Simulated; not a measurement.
## Redistribution: C3H5F3 + C2H2F4O → C3H6F2 + C2HF5O

Species: C3H5F3 (1,2,2-trifluoropropane) `CC(F)(F)CF`, singlet; C2H2F4O `FCOC(F)(F)F`, singlet; C3H6F2 `CC(F)CF`, singlet; C2HF5O ((difluoromethoxy)(trifluoro)methane) `FC(F)OC(F)(F)F`, singlet. The partners trade F for H; both sit on C, so the bond types are kept.

Shapes, held fixed at every level: PBE0-D4/def2-TZVP. Flexible molecules stand in one conformer, not always the lowest. Programs: an electronic-structure code. Electronic energies: no zero-point or thermal term.

```tsv
level	kind	ΔE (kJ/mol)	less CCSD(T)/CBS estimate	core time (sum over the molecules)
PBE-D4/def2-TZVPP	GGA	+8.1	-2.3	34 s
wB97M-V/def2-TZVPP	range-separated hybrid	+9.3	-1.1	2.6 min
wB97X-V/def2-TZVPP	range-separated hybrid	+9.8	-0.6	1.7 min
MP2/def2-TZVPP	perturbation theory	+8.2	-2.2	–
CCSD(T)/def2-TZVPP	coupled cluster or CI	+9.1	-1.3	42 min
CCSD/def2-TZVPP	coupled cluster or CI	+8.9	-1.5	–
CCSD(T)/CBS estimate	coupled cluster or CI	+10.4	0.0	46 min
```

The highest level, CCSD(T)/CBS estimate, gives ΔE = +10.4 kJ/mol; the levels span +8.1 to +10.4. The column of differences is taken from that level and isn't an error. No measured value is set beside it here. The CBS estimate extrapolates MP2 from def2-TZVPP and def2-QZVPP and adds CCSD(T) − MP2 in the triple-zeta set, cores frozen. Core time is wall time times threads, on shared x86 and Arm servers, and rough.

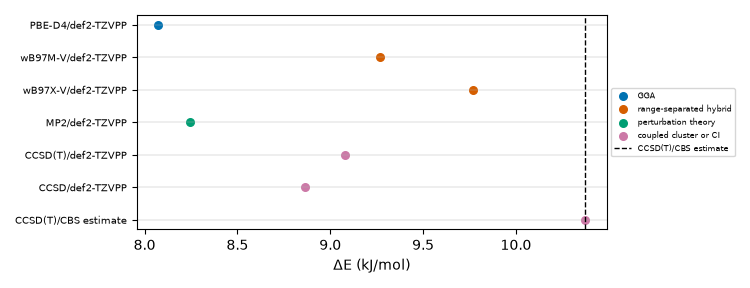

The values of the table, level by level.

Run times: 19 of the runs behind this (inputs of 9 to 11 atoms) took 1.6 s to 5 min of wall time each (median 9.5 s), on 2 to 4 threads of various AMD EPYC and Arm Neoverse processors (where recorded), plus one NVIDIA H100 GPU for one of the runs. Some hosts and some GPUs were shared with other jobs. The program was a development build.
